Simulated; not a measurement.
# TiPdBr3: a trial structure relaxed, part 3 of 3

Aim: relax TiPdBr3 from this start, tetragonal perovskite type (P4mm, No. 99), and see where it ends.

DFT PBE, scalar-relativistic, plane waves, PAW. The steps go on from the part before.

### Step 4. Relaxing cell and atoms

Input file input.yaml:

```yaml
crystal:
  lattice:
    - [5.2240983425, 0.0, 0.0]
    - [0.0, 5.2240983425, 0.0]
    - [0.0, 0.0, 5.4630739938]
  atoms:
    - { symbol: Ti, position: [0.0, 0.0, 0.2613355718], spin: 1.9 }
    - { symbol: Pd, position: [0.5, 0.5, 0.4329660175] }
    - { symbol: Br, position: [0.5, 0.5, 0.9309367261] }
    - { symbol: Br, position: [0.0, 0.5, 0.4173808423] }
    - { symbol: Br, position: [0.5, 0.0, 0.4173808423] }
basis:
  ecutwfc: 420
kpoints:
  mp_grid: { grid: [8, 8, 8] }
hamiltonian:
  xc: pbe
scf:
  occupations: { method: gaussian, width: 0.1 }
output:
  forces: true
  stress: true
  eigenvalues: true
  populations: true
magnetization:
  spin_polarized: true
relax:
  adjacent_minimum: "off"
  f_tol: 0.01
  max_steps: 80
  cell: { stress_tol: 0.05 }
```

Started as:

```
dft run input.yaml --threads 1 --pin off --max-ram 2560MiB --backend cpu --events-out ev --progress --plain --runs-dir out
```

Standard output:

```text
Warning: RAYON_NUM_THREADS=1 ignored (pool sized by the plan → 1); use --threads N
Engine: dft, aarch64-unknown-linux-gnu
Pseudopotentials: kind: paw
Pseudopotential: Ti, paw, valence charge 12, recommended cutoff 420 eV (normal), Ti.paw
Pseudopotential: Pd, paw, valence charge 18, recommended cutoff 420 eV (normal), Pd.paw
Pseudopotential: Br, paw, valence charge 7, recommended cutoff 420 eV (normal), Br.paw
Functional definition: PBE
  parameter kappa = 0.804
  parameter beta = 0.06672455060314922
  exchange = pbe_x(kappa = kappa, mu = beta*pi^2/3)
  correlation = pbe_c(beta = beta)
Crystal: 5 atoms, lattice volume = 149.094 Å³
Basis set: ecut = 420 eV, 2939 PW (Γ), exchange–correlation on 72×72×80 points (8 copies of the dense FFT grid, shifted against one another)
Bands: 32, of which v1, the nominal top of the filled ones, is band 26 counted from 1 (25 counted from 0)
Symmetry: 8 space group operations
Space group: P4mm (ITA 99), of the structure as read, at distance tolerance 5.3e-5 Å
Magnetic group: BNS 99.163 (UNI 823), of the structure as read, at distance tolerance 5.3e-5 Å
k-points: 75 of 512 (time reversal used)
Non-local potential: Ti, projectors of the file, l = 0: 3, l = 1: 2, l = 2: 3, l = 3: 1
Non-local potential: Pd, projectors of the file, l = 0: 2, l = 1: 2, l = 2: 2, l = 3: 1
Non-local potential: Br, projectors of the file, l = 0: 2, l = 1: 2, l = 2: 2
PAW form: soft (Blöchl's): semilocal exchange-correlation on the pseudo side does not see the compensation charge
PAW one-centre angular grid: Ti, 590 points (default); XC on 64 Gauss nodes
PAW one-centre angular grid: Pd, 590 points (default); XC on 64 Gauss nodes
PAW one-centre angular grid: Br, 110 points (default); XC on 64 Gauss nodes
Initial density: superposition of atomic densities (chi_scale 0.1, normalization cell, long waves kept (reshape's long-wave potential 0.02 eV rms))
Starting moments: Σ|m| = 1.9 μB on 1 of 5 sites
Initial wavefunctions: pseudopotential atomic-orbital guess
Functional: x = pbe(κ = 0.804, μ = 0.2195149727645171), c = pbe(β = 0.06672455060314922)
SCF iter   1: F=—  HF=-17825.306252 eV  |F-HF|=—  |Δ(HF+E_count)|=         —  Δρ=1.05e-1 (↑1.05e-1 ↓7.75e-2)  dr2=1.02e2  dr2_m=6.72e-1  M=2.696 μB ∫|m|=2.743 μB  β_m=0.30  ethr=3.10e-3  ⟨swp⟩=6.5  Hψ=20909  notcnv=0
Mixer restart at iter 1: flushing history
preconditioner: auto → Kerker (q_TF=auto, 2.282 Å⁻¹)  [metal: Δε(μ)=0.000 eV  Ē_g=6.445 eV  σ=0.100 eV  W_gap=0.00  n_scr=26 (ndim 8)  ℏωp=18.0 eV  f_vac=0.122  D(μ)=13.57/eV (n_scr^D=170)]
spin=Collinear: Kerker preconditioning applied to the charge; magnetization (m = ρ↑ − ρ↓) channel mixes plain (no charge-response kernel on spin).
SCF iter   2: F=—  HF=-17823.815053 eV  |F-HF|=—  |Δ(HF+E_count)|=    1.49e0  Δρ=2.52e-2 (↑2.52e-2 ↓2.16e-2)  dr2=3.83e0  dr2_m=4.05e-2  M=2.336 μB ∫|m|=2.537 μB  β_m=0.30  ethr=3.10e-3  ⟨swp⟩=3.1  Hψ=12592  notcnv=0  defer=43
SCF iter   3: F=—  HF=-17823.239662 eV  |F-HF|=—  |Δ(HF+E_count)|=   5.75e-1  Δρ=1.46e-2 (↑1.46e-2 ↓1.13e-2)  dr2=1.54e0  dr2_m=2.05e-2  M=2.386 μB ∫|m|=2.566 μB  β_m=0.48  ethr=3.10e-3  ⟨swp⟩=2.0  Hψ=7729  notcnv=0  defer=75
SCF iter   4: F=—  HF=-17822.893315 eV  |F-HF|=—  |Δ(HF+E_count)|=   3.46e-1  Δρ=6.14e-3 (↑6.14e-3 ↓3.77e-3)  dr2=1.41e-1  dr2_m=1.51e-2  M=2.293 μB ∫|m|=2.483 μB  β_m=0.68  ethr=3.03e-3  ⟨swp⟩=2.8  Hψ=8747  notcnv=0  defer=100
SCF iter   5: F=—  HF=-17823.166691 eV  |F-HF|=—  |Δ(HF+E_count)|=         —  Δρ=1.62e-2 (↑1.62e-2 ↓2.09e-3)  dr2=1.56e-1  dr2_m=9.07e-2  M=2.167 μB ∫|m|=2.316 μB  β_m=1.00  ethr=2.76e-4  ⟨swp⟩=2.0  Hψ=9784  notcnv=0  defer=111
Mixer restart at iter 5: flushing history
SCF iter   6: F=—  HF=-17823.126572 eV  |F-HF|=—  |Δ(HF+E_count)|=   4.01e-2  Δρ=4.25e-3 (↑4.25e-3 ↓1.92e-3)  dr2=9.11e-2  dr2_m=3.92e-3  M=2.093 μB ∫|m|=2.221 μB  β_m=0.68  ethr=9.80e-5  ⟨swp⟩=2.1  Hψ=9377  notcnv=0  defer=111
SCF iter   7: F=—  HF=-17823.124171 eV  |F-HF|=—  |Δ(HF+E_count)|=   2.40e-3  Δρ=1.81e-3 (↑1.81e-3 ↓1.00e-3)  dr2=2.17e-2  dr2_m=7.52e-4  M=2.114 μB ∫|m|=2.238 μB  β_m=0.80  ethr=9.80e-5  ⟨swp⟩=2.8  Hψ=9933  notcnv=0  defer=110
SCF iter   8: F=—  HF=-17823.122961 eV  |F-HF|=—  |Δ(HF+E_count)|=   1.21e-3  Δρ=1.74e-3 (↑1.74e-3 ↓1.26e-3)  dr2=1.16e-2  dr2_m=8.83e-4  M=2.167 μB ∫|m|=2.281 μB  β_m=0.82  ethr=4.25e-5  ⟨swp⟩=2.1  Hψ=7687  notcnv=0  defer=110
SCF iter   9: F=—  HF=-17823.125044 eV  |F-HF|=—  |Δ(HF+E_count)|=   2.08e-3  Δρ=1.13e-3 (↑1.13e-3 ↓8.32e-4)  dr2=9.00e-3  dr2_m=1.56e-4  M=2.137 μB ∫|m|=2.254 μB  β_m=0.67  ethr=2.27e-5  ⟨swp⟩=2.0  Hψ=8548  notcnv=0  defer=110
SCF iter  10: F=—  HF=-17823.124456 eV  |F-HF|=—  |Δ(HF+E_count)|=   5.87e-4  Δρ=3.45e-4 (↑3.45e-4 ↓2.02e-4)  dr2=8.48e-4  dr2_m=2.89e-5  M=2.161 μB ∫|m|=2.275 μB  β_m=0.84  ethr=1.76e-5  ⟨swp⟩=1.9  Hψ=5735  notcnv=0  defer=110
SCF iter  11: F=—  HF=-17823.124758 eV  |F-HF|=—  |Δ(HF+E_count)|=   3.01e-4  Δρ=3.87e-4 (↑3.87e-4 ↓1.42e-4)  dr2=6.80e-4  dr2_m=4.32e-5  M=2.157 μB ∫|m|=2.270 μB  β_m=0.92  ethr=1.66e-6  ⟨swp⟩=2.1  Hψ=7767  notcnv=0  defer=110
SCF iter  12: F=—  HF=-17823.124867 eV  |F-HF|=—  |Δ(HF+E_count)|=   1.09e-4  Δρ=6.57e-5 (↑6.57e-5 ↓4.76e-5)  dr2=4.97e-5  dr2_m=9.25e-7  M=2.162 μB ∫|m|=2.275 μB  β_m=0.96  ethr=1.33e-6  ⟨swp⟩=1.7  Hψ=5478  notcnv=0  defer=110
SCF iter  13: F=—  HF=-17823.124796 eV  |F-HF|=—  |Δ(HF+E_count)|=   7.01e-5  Δρ=3.80e-5 (↑3.80e-5 ↓1.99e-5)  dr2=1.15e-5  dr2_m=2.03e-7  M=2.164 μB ∫|m|=2.276 μB  β_m=0.98  ethr=9.75e-8  ⟨swp⟩=2.1  Hψ=7032  notcnv=0  defer=110
SCF iter  14: F=—  HF=-17823.124798 eV  |F-HF|=—  |Δ(HF+E_count)|=   1.36e-6  Δρ=8.39e-6 (↑7.52e-6 ↓8.39e-6)  dr2=6.19e-7  dr2_m=1.38e-8  M=2.163 μB ∫|m|=2.276 μB  β_m=0.99  ethr=2.26e-8  ⟨swp⟩=2.0  Hψ=6515  notcnv=0  defer=110
SCF iter  15: F=—  HF=-17823.124798 eV  |F-HF|=—  |Δ(HF+E_count)|=   3.47e-7  Δρ=6.87e-6 (↑6.87e-6 ↓3.07e-6)  dr2=2.06e-7  dr2_m=1.41e-8  M=2.163 μB ∫|m|=2.275 μB  β_m=0.99  ethr=1.21e-9  ⟨swp⟩=2.0  Hψ=7134  notcnv=0  defer=110
SCF iter  16: F=—  HF=-17823.124798 eV  |F-HF|=—  |Δ(HF+E_count)|=   3.69e-8  Δρ=8.05e-7 (↑8.05e-7 ↓5.46e-7)  dr2=4.32e-9  dr2_m=1.55e-10  M=2.163 μB ∫|m|=2.275 μB  β_m=1.00  ethr=4.04e-10  ⟨swp⟩=2.1  Hψ=6631  notcnv=0  defer=110
SCF iter  17: F=-17823.124798 eV  HF=-17823.124798 eV  |F-HF|=2.44e-9  |Δ(HF+E_count)|=   2.18e-9  Δρ=7.48e-7 (↑7.48e-7 ↓3.78e-7)  dr2=3.22e-9  dr2_m=1.17e-10  M=2.163 μB ∫|m|=2.276 μB  ethr=8.47e-12  ⟨swp⟩=6.2  Hψ=17579  notcnv=0
SCF 1 converged in 17 iterations: F = -17823.124798 eV  dr2 = 3.22e-9
relax step   1: F+E_penalty+E_count = -17823.12479820 eV  Δ(F+E_penalty+E_count) = +0.000e0 eV  max|allowed force component| = 5.725e-2 eV/Å  Δτ_max = 0.0000 Å  P = -0.003 GPa  Ω = 149.094 Å³  (17 SCF iters, dr2 threshold 1.00e-7 eV, accepted)
[... 18 lines left out ...]
relax step   2: F+E_penalty+E_count = -17823.12657208 eV  Δ(F+E_penalty+E_count) = -1.774e-3 eV  max|allowed force component| = 1.311e-2 eV/Å  Δτ_max = 0.0298 Å  P = -0.075 GPa  Ω = 148.648 Å³  energy of the carried Pulay correction = +5.227e-5 eV  (9 SCF iters, dr2 threshold 2.05e-7 eV, accepted)
[... 15 lines left out ...]
relax step   3: F+E_penalty+E_count = -17823.12677010 eV  Δ(F+E_penalty+E_count) = -1.980e-4 eV  max|allowed force component| = 8.705e-3 eV/Å  Δτ_max = 0.0116 Å  P = +0.023 GPa  Ω = 148.081 Å³  energy of the carried Pulay correction = +1.190e-4 eV  (11 SCF iters, dr2 threshold 2.12e-8 eV, accepted)
[... 13 lines left out ...]
relax step   4: F+E_penalty+E_count = -17823.12665067 eV  Δ(F+E_penalty+E_count) = +1.194e-4 eV  max|allowed force component| = 8.707e-3 eV/Å  Δτ_max = 0.0000 Å  P = +0.024 GPa  Ω = 148.081 Å³  stress off target by 2.92e-2 GPa  SCF on the basis re-selected at this cell (its energy is not comparable with the rows above)  (8 SCF iters)
basis re-selected at this cell: Δ(F+E_penalty+E_count) = +1.194e-4 eV, ΔP = +0.001 GPa vs the last step (what re-selecting the basis moved, of the pressure what is left beyond the Pulay correction that the steps carried, after the strain that the cell walked since its last selection, with what the two solves' SCF thresholds leave and, on support functions, any second-order correction that the steps lacked; it is no measure of the basis error at this ecutwfc). This SCF's stress stands 2.92e-2 GPa from its target on what of the cell is left free (relax.cell.stress_tol is 5.00e-2 GPa) and its largest allowed force component is 8.71e-3 eV/Å (relax.f_tol is 1.00e-2 eV/Å): within both
SCF converged after 8 iterations
Magnetization: 2.1756 μB (26.5878 up, 24.4122 down)
Absolute magnetization: 2.2878 μB (∫|ρ↑−ρ↓|, with the PAW one-centre terms)
Spin contamination: 0.0662 ħ² per cell (⟨S²⟩ above its minimum at these occupations)
Per-site moments (μB) at R_I (Å): [(1.7515151788573875, 1.1388229688562044), (0.01720428459083618, 1.0766685536327851), (-0.004976761342277072, 1.1181858894291323), (-0.01582359129177293, 1.0766685536327851), (-0.015823591291773048, 1.0766685536327851)]
Free energy (F): -17823.126651 eV
Harris-Foulkes:  -17823.126651 eV  (|F-HF|=2.91e-11)
Internal energy: -17823.098679 eV  (E = F + TS)
E sigma→0 (E₀):  -17823.112665 eV
Entropy (-TS):   -0.027972 eV (-5.594 meV/atom)
Fermi energy:    5.963664 eV
--- Per-component energies (eV) ---
  E_band       = -666.431456
  E_kinetic    = 1184.243742
  E_local      = -5935.463783  (includes V_loc(G=0)·N_el)
  E_nonlocal   = 445.396692
  E_hartree    = 2409.962099
  E_xc         = -1055.294703
  E_vxc        = -638.616888  (∫ρ·V_xc dr)
  E_paw        = -11542.960002  (= ΣΔE_a)
  E_vpaw       = -541.915829  (= ΣTr[D̂ρ^β])
  E_aug_tail   = 0.000318  (compensation charges beyond the density's cutoff)
  E_ewald      = -3328.983042
  E_smearing   = -0.027972  (= −TS)
  E_closure    = 0.000000  (closes the sum)
  Σ components = -17823.126651   (vs F -17823.126651, Δ=0.00e0)
--- Forces (eV/Å), atoms counted from 1 ---
  atom   1  Ti     0.00000000    -0.00000000     0.00065999
  atom   2  Pd    -0.00000000    -0.00000000     0.00492918
  atom   3  Br     0.00000000     0.00000000    -0.00870761
  atom   4  Br     0.00000000     0.00000000     0.00155871
  atom   5  Br    -0.00000000    -0.00000000     0.00155871
  max |Σ_I F_I| component: 1.03e-6 eV/Å
--- Stress (GPa, compression-positive) ---
        0.021506       0.000000      -0.000000
        0.000000       0.021506      -0.000000
       -0.000000      -0.000000       0.029216
  P = ⅓ Tr σ = 0.0241 GPa (0.241 kbar)
--- Band table (eV; the first three rows and the last of 150) ---
  k-point 0 ↑: bands = ["-77.9322", "-52.2258", "-43.7444", "-43.7444", "-43.6544", "-28.6066", "-28.5074", "-28.5074", "-10.7004", "-10.1514", "-8.6351", "0.2165", "0.2165", "0.9010", "2.0727", "2.0727", "2.2032", "3.2478", "3.4162", "3.6553", "3.6553", "3.7875", "3.7875", "3.8658", "4.0066", "5.2622", "5.4489", "6.4706", "6.4706", "6.8402", "6.9032", "7.7851"]
[... 3 lines left out ...]
--- Relaxed structure (3 steps of the walk, 3 accepted, 1 SCFs on fresh bases) ---
  F+E_penalty+E_count = -17823.12665067 eV   max|allowed force component| = 8.707e-3 eV/Å   (the final SCF, on the basis selected at the relaxed cell)
  cell:  # Å, volume = 148.0807 Å³
    - [5.217867364813209, 0.0, 4.70562072727573e-32]
    - [0.0, 5.217867364813209, 0.0]
    - [4.92087869225756e-32, 0.0, 5.438914818501695]
  atoms:
    - { symbol: Ti, position: [2.85437057589583e-33, 0.0, 0.2537495868343562] }
    - { symbol: Pd, position: [0.5, 0.5, 0.4341521713553857] }
    - { symbol: Br, position: [0.5, 0.5, 0.9325519003090569] }
    - { symbol: Br, position: [-6.6635774180583985e-34, 0.5, 0.4197731707506005] }
    - { symbol: Br, position: [0.5, 0.0, 0.4197731707506005] }
--- Löwdin populations: 5 sites ---
  site symbol       q [e]    m [muB]
     0     Ti     11.1709     2.1954
     1     Pd     17.2586     0.0093
     2     Br      7.5919    -0.0067
     3     Br      7.3295    -0.0248
     4     Br      7.3295    -0.0248
  spilling = 0.006267 (of n_electrons = 51.000000)
```

Wall time 5.6 min (1 thread of Arm Neoverse V2, shared host); peak memory 0.79 GiB.

Relaxation path:

| step | E - E(step 1) (eV/cell) | largest force component (eV/Å) | pressure (GPa) | volume (Å³) |
| --- | --- | --- | --- | --- |
| 1 | 0.0000 | 0.0572 | 0.00 | 149.09 |
| 2 | -0.0018 | 0.0131 | -0.07 | 148.65 |
| 3 | -0.0020 | 0.0087 | 0.02 | 148.08 |
| 4 | -0.0019 | 0.0087 | 0.02 | 148.08 |

Step 1 is the start. Step 4 repeats the geometry before it on a plane-wave basis chosen anew for that cell, so its energy need not be comparable with the rows above.

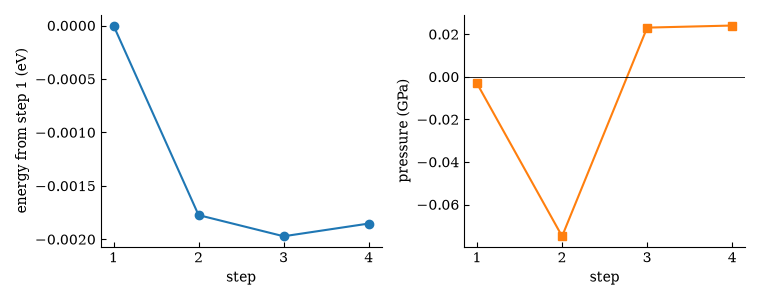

Energy and pressure along the relaxation.

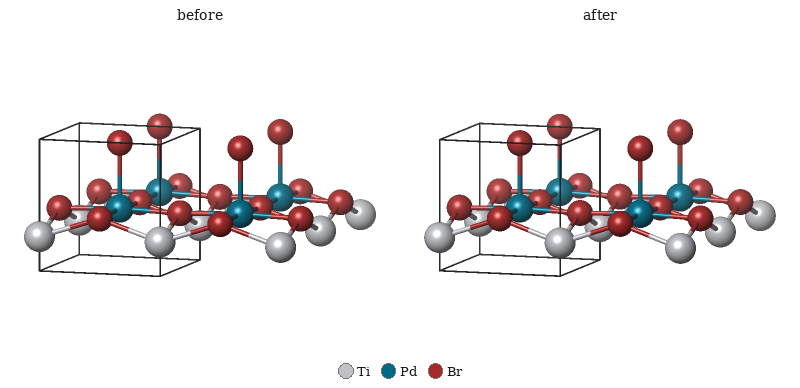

Before and after, at one scale. The change is too small to see at this scale.

|  | before | after | change |
| --- | --- | --- | --- |
| a (Å) | 5.224 | 5.218 | -0.1 % |
| b (Å) | 5.224 | 5.218 | -0.1 % |
| c (Å) | 5.463 | 5.439 | -0.4 % |
| volume (Å³/atom) | 29.82 | 29.62 | -0.7 % |
| shortest distance (Å) | 2.613 | 2.610 | -0.1 % |
| space group (0.01 Å) | P4mm | P4mm | same |

Forces and stress were held to the start's 8 operations: a distortion of lower symmetry was not tested.

By site:

| atom | moment in the atom's sphere (μB) | Löwdin electrons |
| --- | --- | --- |
| Ti1 | 1.75 | 11.17 |
| Pd2 | 0.02 | 17.26 |
| Br3 | 0.00 | 7.59 |
| Br4 | -0.02 | 7.33 |
| Br5 | -0.02 | 7.33 |

The Löwdin counts miss 0.32 of the 51 electrons, which the atomic orbitals do not span, so they are no charges.

### Step 5. Results

This closing draws on all 3 parts. Changes of volume or cell count from the first structure of part 1.

Formation energies count from the elements, computed with the same settings in runs not shown here.

| quantity | value |
| --- | --- |
| cell | a = 5.218 Å, b = 5.218 Å, c = 5.439 Å, α = 90.00°, β = 90.00°, γ = 90.00° |
| space group | P4mm (No. 99) |
| volume | 29.62 Å³/atom |
| gap on the mesh | none (metal) |
| formation energy from the elements | -0.210 eV/atom |
| largest moment | 1.75 μB |

What this shows: The space group stayed P4mm, and from the first guess the volume went from 20.24 to 29.62 Å³/atom. With -0.21 eV/atom it lies under the elements, which doesn't yet make it stable against other compounds of them.
